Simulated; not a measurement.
**Molecular dynamics of Si$_{3}$H$_{8}$ (part 1 of 4)**

- system: Si$_{3}$H$_{8}$
- method: RKS B3LYP-D4/6-31G*

It belongs to a series of runs on one base structure; here: dynamics from the start.

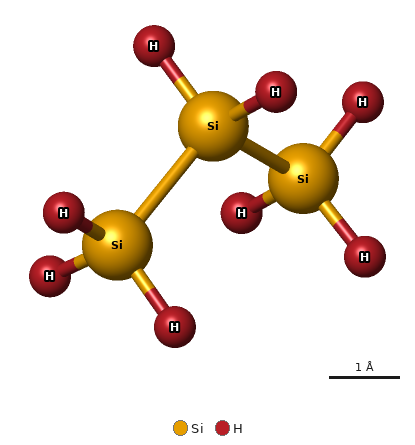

Figure 1. The structure as given in the input (ball-and-stick view, seen at a tilt).

**Input file**
```yaml
crystal:
  periodic: [false, false, false]
  atoms:
    - { symbol: Si, position_ang: [0.084402, -0.149879, 0.223694] }
    - { symbol: H, position_ang: [0.310949, -0.490927, 1.658124] }
    - { symbol: Si, position_ang: [2.156376, 0.150923, -0.839523] }
    - { symbol: H, position_ang: [2.971609, -1.091331, -0.736795] }
    - { symbol: H, position_ang: [1.95436, 0.456636, -2.283685] }
    - { symbol: H, position_ang: [2.922058, 1.270659, -0.224061] }
    - { symbol: H, position_ang: [-0.682448, 1.129234, 0.184831] }
    - { symbol: Si, position_ang: [-1.175314, -1.847318, -0.799392] }
    - { symbol: H, position_ang: [-2.479559, -2.04426, -0.106084] }
    - { symbol: H, position_ang: [-1.444477, -1.498304, -2.222853] }
    - { symbol: H, position_ang: [-0.424655, -3.133934, -0.768656] }
basis:
  gaussian: { orbitals: "6-31G*" }
hamiltonian:
  xc: b3lyp
  dispersion: d4
md:
  timestep: 0.5
  n_steps: 150
  ensemble: nve
  temperature: 1500.0
  initial_velocities: maxwell_boltzmann
  seed: 668787
```

Hardware: 1 thread of Arm Neoverse V2, 24 GiB of memory available, shared host.

Launched with:
```bash
dft run input.yaml --threads 1 --pin off --max-ram 2048MiB --backend cpu --events-out ev --progress --plain --runs-dir out
```

**The program's output**
```
Engine: dft, aarch64-unknown-linux-gnu
Functional definition: B3LYP
  parameter a0 = 0.2
  parameter ax = 0.72
  parameter ac = 0.81
  exchange = (1 - a0 - ax)*slater_x + ax*b88_x + a0*exact_x
  correlation = (1 - ac)*vwn_rpa_c + ac*lyp_c
789 factors; integrals over basis functions are off by at most 7.3e-4 eV
mean field evaluation 1: about -23762.6789 eV, gradient 1.1e1 eV
mean field evaluation 2: about -23763.1479 eV, gradient 4.5e0 eV
mean field evaluation 4: about -23763.2292 eV, gradient 2.5e-1 eV
mean field evaluation 8: about -23763.2392 eV, gradient 1.7e-3 eV
mean field -23763.23923393 eV, -873.2829345448 hartree, gradient 2.6e-5 eV, S^2 0.000000; 0 other end points of the search recorded, 0 dependent functions left out
the calculation of the forces begins
reference -23763.23952306 eV, -873.2829451703 hartree; 25, 25 occupied and 48, 48 virtual orbitals, 789 factors
md step     0: t =     0.00 fs  T =  1500.0 K  F+E_penalty+E_count = -23763.62327669 eV  E_kin = 1.745010 eV  conserved = -23761.87826670 eV  (21 SCF iters)
these checks for a lower state are left out or cut short: starts, cluster_reference, orbital_swaps, neighbouring_geometries, increment
789 factors; integrals over basis functions are off by at most 7.3e-4 eV
mean field evaluation 16: about -23763.2168 eV, gradient 5.7e-2 eV
mean field -23763.21682591 eV, -873.2821110651 hartree, gradient 1.8e-5 eV, S^2 0.000000; 0 other end points of the search recorded, 0 dependent functions left out
the calculation of the forces begins
reference -23763.21711532 eV, -873.2821217009 hartree; 25, 25 occupied and 48, 48 virtual orbitals, 789 factors
md step     1: t =     0.50 fs  T =  1480.3 K  F+E_penalty+E_count = -23763.60009357 eV  E_kin = 1.722142 eV  conserved = -23761.87795206 eV  (24 SCF iters, 3 dispersion substeps)
[... from here on the SCF iterations and repeated set-up lines of each step are left out, up to the last step ...]
md step     2: t =     1.00 fs  T =  1426.0 K  F+E_penalty+E_count = -23763.53629293 eV  E_kin = 1.658929 eV  conserved = -23761.87736398 eV  (24 SCF iters, 3 dispersion substeps)
md step     3: t =     1.50 fs  T =  1344.5 K  F+E_penalty+E_count = -23763.44077839 eV  E_kin = 1.564153 eV  conserved = -23761.87662504 eV  (24 SCF iters, 3 dispersion substeps)
md step     4: t =     2.00 fs  T =  1245.7 K  F+E_penalty+E_count = -23763.32500535 eV  E_kin = 1.449158 eV  conserved = -23761.87584772 eV  (24 SCF iters, 3 dispersion substeps)
md step     5: t =     2.50 fs  T =  1139.9 K  F+E_penalty+E_count = -23763.20116868 eV  E_kin = 1.326040 eV  conserved = -23761.87512828 eV  (24 SCF iters, 3 dispersion substeps)
md step     6: t =     3.00 fs  T =  1036.8 K  F+E_penalty+E_count = -23763.08063941 eV  E_kin = 1.206101 eV  conserved = -23761.87453803 eV  (24 SCF iters, 3 dispersion substeps)
md step     7: t =     3.50 fs  T =   944.4 K  F+E_penalty+E_count = -23762.97276705 eV  E_kin = 1.098643 eV  conserved = -23761.87412435 eV  (24 SCF iters, 3 dispersion substeps)
md step     8: t =     4.00 fs  T =   868.4 K  F+E_penalty+E_count = -23762.88411344 eV  E_kin = 1.010209 eV  conserved = -23761.87390488 eV  (24 SCF iters, 3 dispersion substeps)
md step     9: t =     4.50 fs  T =   811.7 K  F+E_penalty+E_count = -23762.81816511 eV  E_kin = 0.944292 eV  conserved = -23761.87387308 eV  (21 SCF iters, 3 dispersion substeps)
md step    10: t =     5.00 fs  T =   774.9 K  F+E_penalty+E_count = -23762.77544379 eV  E_kin = 0.901438 eV  conserved = -23761.87400589 eV  (21 SCF iters, 3 dispersion substeps)
md step    11: t =     5.50 fs  T =   756.1 K  F+E_penalty+E_count = -23762.75386289 eV  E_kin = 0.879587 eV  conserved = -23761.87427541 eV  (24 SCF iters, 3 dispersion substeps)
md step    12: t =     6.00 fs  T =   751.7 K  F+E_penalty+E_count = -23762.74915842 eV  E_kin = 0.874502 eV  conserved = -23761.87465660 eV  (24 SCF iters, 3 dispersion substeps)
md step    13: t =     6.50 fs  T =   756.6 K  F+E_penalty+E_count = -23762.75529333 eV  E_kin = 0.880167 eV  conserved = -23761.87512669 eV  (24 SCF iters, 3 dispersion substeps)
md step    14: t =     7.00 fs  T =   764.3 K  F+E_penalty+E_count = -23762.76484911 eV  E_kin = 0.889188 eV  conserved = -23761.87566096 eV  (24 SCF iters, 3 dispersion substeps)
md step    15: t =     7.50 fs  T =   767.9 K  F+E_penalty+E_count = -23762.76950414 eV  E_kin = 0.893286 eV  conserved = -23761.87621795 eV  (25 SCF iters, 3 dispersion substeps)
md step    16: t =     8.00 fs  T =   759.9 K  F+E_penalty+E_count = -23762.76077633 eV  E_kin = 0.884047 eV  conserved = -23761.87672928 eV  (26 SCF iters, 3 dispersion substeps)
md step    17: t =     8.50 fs  T =   734.2 K  F+E_penalty+E_count = -23762.73118534 eV  E_kin = 0.854095 eV  conserved = -23761.87709009 eV  (24 SCF iters, 3 dispersion substeps)
md step    18: t =     9.00 fs  T =   686.6 K  F+E_penalty+E_count = -23762.67591085 eV  E_kin = 0.798740 eV  conserved = -23761.87717041 eV  (25 SCF iters, 3 dispersion substeps)
md step    19: t =     9.50 fs  T =   617.1 K  F+E_penalty+E_count = -23762.59476306 eV  E_kin = 0.717913 eV  conserved = -23761.87685003 eV  (26 SCF iters, 3 dispersion substeps)
md step    20: t =    10.00 fs  T =   531.1 K  F+E_penalty+E_count = -23762.49390178 eV  E_kin = 0.617822 eV  conserved = -23761.87607976 eV  (26 SCF iters, 3 dispersion substeps)
md step    21: t =    10.50 fs  T =   439.6 K  F+E_penalty+E_count = -23762.38635859 eV  E_kin = 0.511403 eV  conserved = -23761.87495553 eV  (26 SCF iters, 3 dispersion substeps)
md step    22: t =    11.00 fs  T =   358.1 K  F+E_penalty+E_count = -23762.29034858 eV  E_kin = 0.416603 eV  conserved = -23761.87374593 eV  (25 SCF iters, 3 dispersion substeps)
md step    23: t =    11.50 fs  T =   302.8 K  F+E_penalty+E_count = -23762.22503800 eV  E_kin = 0.352210 eV  conserved = -23761.87282806 eV  (21 SCF iters, 3 dispersion substeps)
md step    24: t =    12.00 fs  T =   285.6 K  F+E_penalty+E_count = -23762.20479252 eV  E_kin = 0.332262 eV  conserved = -23761.87253071 eV  (21 SCF iters, 3 dispersion substeps)
md step    25: t =    12.50 fs  T =   310.5 K  F+E_penalty+E_count = -23762.23423554 eV  E_kin = 0.361265 eV  conserved = -23761.87297029 eV  (21 SCF iters, 3 dispersion substeps)
md step    26: t =    13.00 fs  T =   371.8 K  F+E_penalty+E_count = -23762.30651570 eV  E_kin = 0.432526 eV  conserved = -23761.87398944 eV  (21 SCF iters, 3 dispersion substeps)
md step    27: t =    13.50 fs  T =   455.9 K  F+E_penalty+E_count = -23762.40564738 eV  E_kin = 0.530400 eV  conserved = -23761.87524756 eV  (25 SCF iters, 3 dispersion substeps)
md step    28: t =    14.00 fs  T =   546.1 K  F+E_penalty+E_count = -23762.51164623 eV  E_kin = 0.635261 eV  conserved = -23761.87638491 eV  (25 SCF iters, 3 dispersion substeps)
md step    29: t =    14.50 fs  T =   626.6 K  F+E_penalty+E_count = -23762.60605846 eV  E_kin = 0.728905 eV  conserved = -23761.87715391 eV  (25 SCF iters, 3 dispersion substeps)
md step    30: t =    15.00 fs  T =   686.3 K  F+E_penalty+E_count = -23762.67589617 eV  E_kin = 0.798432 eV  conserved = -23761.87746381 eV  (24 SCF iters, 3 dispersion substeps)
md step    31: t =    15.50 fs  T =   720.2 K  F+E_penalty+E_count = -23762.71523319 eV  E_kin = 0.837880 eV  conserved = -23761.87735361 eV  (24 SCF iters, 3 dispersion substeps)
md step    32: t =    16.00 fs  T =   728.8 K  F+E_penalty+E_count = -23762.72479169 eV  E_kin = 0.847855 eV  conserved = -23761.87693639 eV  (24 SCF iters, 3 dispersion substeps)
md step    33: t =    16.50 fs  T =   716.9 K  F+E_penalty+E_count = -23762.71030916 eV  E_kin = 0.833961 eV  conserved = -23761.87634858 eV  (24 SCF iters, 3 dispersion substeps)
md step    34: t =    17.00 fs  T =   691.7 K  F+E_penalty+E_count = -23762.68043526 eV  E_kin = 0.804715 eV  conserved = -23761.87572055 eV  (24 SCF iters, 3 dispersion substeps)
md step    35: t =    17.50 fs  T =   661.5 K  F+E_penalty+E_count = -23762.64466777 eV  E_kin = 0.769514 eV  conserved = -23761.87515369 eV  (24 SCF iters, 3 dispersion substeps)
md step    36: t =    18.00 fs  T =   633.5 K  F+E_penalty+E_count = -23762.61167615 eV  E_kin = 0.736961 eV  conserved = -23761.87471483 eV  (24 SCF iters, 3 dispersion substeps)
md step    37: t =    18.50 fs  T =   613.6 K  F+E_penalty+E_count = -23762.58820635 eV  E_kin = 0.713778 eV  conserved = -23761.87442876 eV  (24 SCF iters, 3 dispersion substeps)
md step    38: t =    19.00 fs  T =   605.5 K  F+E_penalty+E_count = -23762.57864794 eV  E_kin = 0.704355 eV  conserved = -23761.87429316 eV  (25 SCF iters, 3 dispersion substeps)
md step    39: t =    19.50 fs  T =   611.0 K  F+E_penalty+E_count = -23762.58509661 eV  E_kin = 0.710810 eV  conserved = -23761.87428613 eV  (21 SCF iters, 3 dispersion substeps)
md step    40: t =    20.00 fs  T =   630.3 K  F+E_penalty+E_count = -23762.60768297 eV  E_kin = 0.733300 eV  conserved = -23761.87438258 eV  (21 SCF iters, 3 dispersion substeps)
md step    41: t =    20.50 fs  T =   662.2 K  F+E_penalty+E_count = -23762.64494055 eV  E_kin = 0.770375 eV  conserved = -23761.87456536 eV  (25 SCF iters, 3 dispersion substeps)
md step    42: t =    21.00 fs  T =   704.2 K  F+E_penalty+E_count = -23762.69407800 eV  E_kin = 0.819254 eV  conserved = -23761.87482449 eV  (25 SCF iters, 3 dispersion substeps)
md step    43: t =    21.50 fs  T =   753.0 K  F+E_penalty+E_count = -23762.75111319 eV  E_kin = 0.875953 eV  conserved = -23761.87516015 eV  (24 SCF iters, 3 dispersion substeps)
md step    44: t =    22.00 fs  T =   804.0 K  F+E_penalty+E_count = -23762.81087904 eV  E_kin = 0.935308 eV  conserved = -23761.87557070 eV  (24 SCF iters, 3 dispersion substeps)
md step    45: t =    22.50 fs  T =   851.9 K  F+E_penalty+E_count = -23762.86705541 eV  E_kin = 0.991012 eV  conserved = -23761.87604305 eV  (24 SCF iters, 3 dispersion substeps)
md step    46: t =    23.00 fs  T =   890.4 K  F+E_penalty+E_count = -23762.91242550 eV  E_kin = 1.035888 eV  conserved = -23761.87653700 eV  (24 SCF iters, 3 dispersion substeps)
md step    47: t =    23.50 fs  T =   913.4 K  F+E_penalty+E_count = -23762.93955883 eV  E_kin = 1.062578 eV  conserved = -23761.87698077 eV  (24 SCF iters, 3 dispersion substeps)
md step    48: t =    24.00 fs  T =   915.2 K  F+E_penalty+E_count = -23762.94199743 eV  E_kin = 1.064728 eV  conserved = -23761.87726962 eV  (24 SCF iters, 3 dispersion substeps)
md step    49: t =    24.50 fs  T =   892.8 K  F+E_penalty+E_count = -23762.91589099 eV  E_kin = 1.038605 eV  conserved = -23761.87728579 eV  (24 SCF iters, 3 dispersion substeps)
md step    50: t =    25.00 fs  T =   846.6 K  F+E_penalty+E_count = -23762.86177372 eV  E_kin = 0.984839 eV  conserved = -23761.87693510 eV  (25 SCF iters, 3 dispersion substeps)
md step    51: t =    25.50 fs  T =   782.0 K  F+E_penalty+E_count = -23762.78588674 eV  E_kin = 0.909682 eV  conserved = -23761.87620481 eV  (25 SCF iters, 3 dispersion substeps)
md step    52: t =    26.00 fs  T =   709.2 K  F+E_penalty+E_count = -23762.70020433 eV  E_kin = 0.824991 eV  conserved = -23761.87521380 eV  (25 SCF iters, 3 dispersion substeps)
md step    53: t =    26.50 fs  T =   641.5 K  F+E_penalty+E_count = -23762.62046612 eV  E_kin = 0.746250 eV  conserved = -23761.87421577 eV  (25 SCF iters, 3 dispersion substeps)
md step    54: t =    27.00 fs  T =   592.0 K  F+E_penalty+E_count = -23762.56224458 eV  E_kin = 0.688721 eV  conserved = -23761.87352368 eV  (25 SCF iters, 3 dispersion substeps)
md step    55: t =    27.50 fs  T =   569.8 K  F+E_penalty+E_count = -23762.53621168 eV  E_kin = 0.662838 eV  conserved = -23761.87337396 eV  (25 SCF iters, 3 dispersion substeps)
md step    56: t =    28.00 fs  T =   576.6 K  F+E_penalty+E_count = -23762.54459418 eV  E_kin = 0.670783 eV  conserved = -23761.87381071 eV  (25 SCF iters, 3 dispersion substeps)
md step    57: t =    28.50 fs  T =   606.7 K  F+E_penalty+E_count = -23762.58051590 eV  E_kin = 0.705850 eV  conserved = -23761.87466573 eV  (23 SCF iters, 3 dispersion substeps)
md step    58: t =    29.00 fs  T =   648.9 K  F+E_penalty+E_count = -23762.63051981 eV  E_kin = 0.754873 eV  conserved = -23761.87564641 eV  (25 SCF iters, 3 dispersion substeps)
md step    59: t =    29.50 fs  T =   689.8 K  F+E_penalty+E_count = -23762.67899288 eV  E_kin = 0.802525 eV  conserved = -23761.87646760 eV  (25 SCF iters, 3 dispersion substeps)
md step    60: t =    30.00 fs  T =   718.3 K  F+E_penalty+E_count = -23762.71256269 eV  E_kin = 0.835617 eV  conserved = -23761.87694577 eV  (24 SCF iters, 3 dispersion substeps)
md step    61: t =    30.50 fs  T =   727.2 K  F+E_penalty+E_count = -23762.72302076 eV  E_kin = 0.845992 eV  conserved = -23761.87702853 eV  (24 SCF iters, 3 dispersion substeps)
md step    62: t =    31.00 fs  T =   714.8 K  F+E_penalty+E_count = -23762.70829310 eV  E_kin = 0.831527 eV  conserved = -23761.87676603 eV  (24 SCF iters, 3 dispersion substeps)
md step    63: t =    31.50 fs  T =   683.8 K  F+E_penalty+E_count = -23762.67178578 eV  E_kin = 0.795518 eV  conserved = -23761.87626786 eV  (24 SCF iters, 3 dispersion substeps)
md step    64: t =    32.00 fs  T =   640.5 K  F+E_penalty+E_count = -23762.62074418 eV  E_kin = 0.745080 eV  conserved = -23761.87566443 eV  (25 SCF iters, 3 dispersion substeps)
md step    65: t =    32.50 fs  T =   592.4 K  F+E_penalty+E_count = -23762.56424454 eV  E_kin = 0.689170 eV  conserved = -23761.87507475 eV  (25 SCF iters, 3 dispersion substeps)
md step    66: t =    33.00 fs  T =   547.3 K  F+E_penalty+E_count = -23762.51130479 eV  E_kin = 0.636718 eV  conserved = -23761.87458706 eV  (25 SCF iters, 3 dispersion substeps)
md step    67: t =    33.50 fs  T =   511.6 K  F+E_penalty+E_count = -23762.46944758 eV  E_kin = 0.595198 eV  conserved = -23761.87424936 eV  (25 SCF iters, 3 dispersion substeps)
md step    68: t =    34.00 fs  T =   489.8 K  F+E_penalty+E_count = -23762.44390277 eV  E_kin = 0.569834 eV  conserved = -23761.87406899 eV  (21 SCF iters, 3 dispersion substeps)
md step    69: t =    34.50 fs  T =   484.3 K  F+E_penalty+E_count = -23762.43746118 eV  E_kin = 0.563436 eV  conserved = -23761.87402491 eV  (21 SCF iters, 3 dispersion substeps)
md step    70: t =    35.00 fs  T =   495.7 K  F+E_penalty+E_count = -23762.45079766 eV  E_kin = 0.576713 eV  conserved = -23761.87408499 eV  (21 SCF iters, 3 dispersion substeps)
md step    71: t =    35.50 fs  T =   523.3 K  F+E_penalty+E_count = -23762.48298037 eV  E_kin = 0.608759 eV  conserved = -23761.87422148 eV  (21 SCF iters, 3 dispersion substeps)
md step    72: t =    36.00 fs  T =   565.2 K  F+E_penalty+E_count = -23762.53190984 eV  E_kin = 0.657491 eV  conserved = -23761.87441859 eV  (21 SCF iters, 3 dispersion substeps)
md step    73: t =    36.50 fs  T =   618.8 K  F+E_penalty+E_count = -23762.59454892 eV  E_kin = 0.719873 eV  conserved = -23761.87467628 eV  (24 SCF iters, 3 dispersion substeps)
md step    74: t =    37.00 fs  T =   680.7 K  F+E_penalty+E_count = -23762.66692071 eV  E_kin = 0.791921 eV  conserved = -23761.87500007 eV  (24 SCF iters, 3 dispersion substeps)
md step    75: t =    37.50 fs  T =   746.7 K  F+E_penalty+E_count = -23762.74400338 eV  E_kin = 0.868610 eV  conserved = -23761.87539367 eV  (24 SCF iters, 3 dispersion substeps)
md step    76: t =    38.00 fs  T =   811.3 K  F+E_penalty+E_count = -23762.81970313 eV  E_kin = 0.943855 eV  conserved = -23761.87584776 eV  (24 SCF iters, 3 dispersion substeps)
md step    77: t =    38.50 fs  T =   868.8 K  F+E_penalty+E_count = -23762.88708979 eV  E_kin = 1.010768 eV  conserved = -23761.87632200 eV  (23 SCF iters, 3 dispersion substeps)
md step    78: t =    39.00 fs  T =   913.2 K  F+E_penalty+E_count = -23762.93906268 eV  E_kin = 1.062315 eV  conserved = -23761.87674786 eV  (24 SCF iters, 3 dispersion substeps)
md step    79: t =    39.50 fs  T =   939.1 K  F+E_penalty+E_count = -23762.96948286 eV  E_kin = 1.092458 eV  conserved = -23761.87702451 eV  (24 SCF iters, 3 dispersion substeps)
md step    80: t =    40.00 fs  T =   943.6 K  F+E_penalty+E_count = -23762.97473122 eV  E_kin = 1.097692 eV  conserved = -23761.87703904 eV  (24 SCF iters, 3 dispersion substeps)
md step    81: t =    40.50 fs  T =   927.2 K  F+E_penalty+E_count = -23762.95538855 eV  E_kin = 1.078684 eV  conserved = -23761.87670413 eV  (25 SCF iters, 3 dispersion substeps)
md step    82: t =    41.00 fs  T =   895.2 K  F+E_penalty+E_count = -23762.91744853 eV  E_kin = 1.041435 eV  conserved = -23761.87601320 eV  (25 SCF iters, 3 dispersion substeps)
md step    83: t =    41.50 fs  T =   857.2 K  F+E_penalty+E_count = -23762.87224868 eV  E_kin = 0.997158 eV  conserved = -23761.87509050 eV  (25 SCF iters, 3 dispersion substeps)
md step    84: t =    42.00 fs  T =   825.4 K  F+E_penalty+E_count = -23762.83443724 eV  E_kin = 0.960246 eV  conserved = -23761.87419092 eV  (25 SCF iters, 3 dispersion substeps)
md step    85: t =    42.50 fs  T =   811.8 K  F+E_penalty+E_count = -23762.81803158 eV  E_kin = 0.944408 eV  conserved = -23761.87362379 eV  (25 SCF iters, 3 dispersion substeps)
md step    86: t =    43.00 fs  T =   823.6 K  F+E_penalty+E_count = -23762.83175411 eV  E_kin = 0.958138 eV  conserved = -23761.87361587 eV  (25 SCF iters, 3 dispersion substeps)
```

The B3LYP-D4/6-31G* dynamics run behind this (11 atoms in its input) needed 8.1 min (wall time) on one thread of Arm Neoverse V2. The machine was shared, so the time is rough. The program was a development build.
